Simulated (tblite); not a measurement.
```xyz
12
charge 0, multiplicity 1
F    -0.9649    2.5474    0.0384
C    -0.5017    1.2976    0.0186
C    -1.3953    0.2416    0.0334
C    -0.9092   -1.0533    0.0117
F    -1.7657   -2.0749    0.0259
C     0.4599   -1.3049   -0.0239
F     0.9218   -2.5551   -0.0458
C     1.3504   -0.2338   -0.0358
F     2.6617   -0.4613   -0.0673
C     0.8725    1.0744   -0.0149
F     1.7287    2.0959   -0.0266
H    -2.4570    0.4257    0.0603
```

What structure does this define?

Formula C₆HF₅. Its SMILES string is `Fc1cc(F)c(F)c(F)c1F`. Independent rings (smallest set): 1 of 6 members, 1 of them aromatic. Among its groups: C–F bond. The point group is C2v. All atoms lie on one plane. Coordination: 6 C trigonal planar.

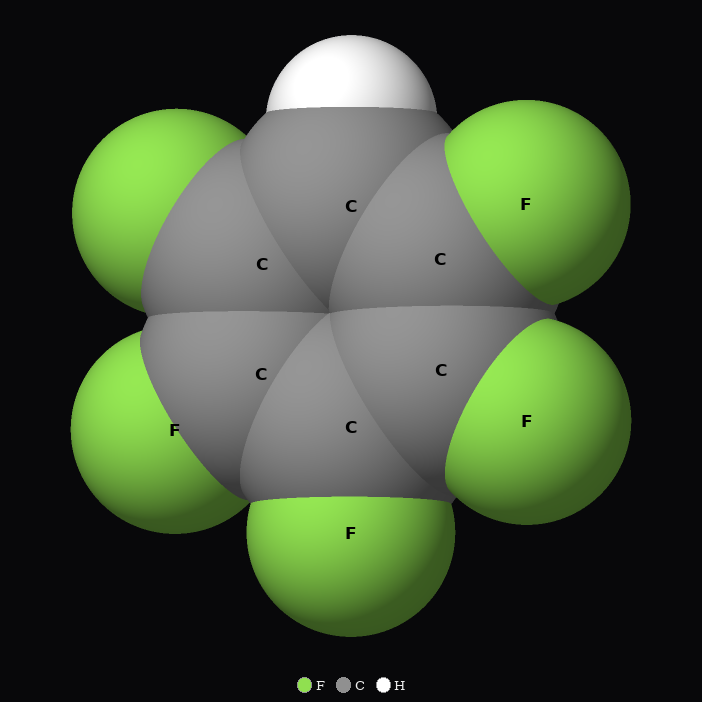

The picture comes from a calculation with tblite.

Timing: the GFN2-xTB harmonic vibrations run behind this (12 atoms in its input) took 0.38 s of wall time on 2 threads of AMD EPYC 7R13, with a peak memory of 0.18 GiB. The host was shared with other jobs, which can slow a run.
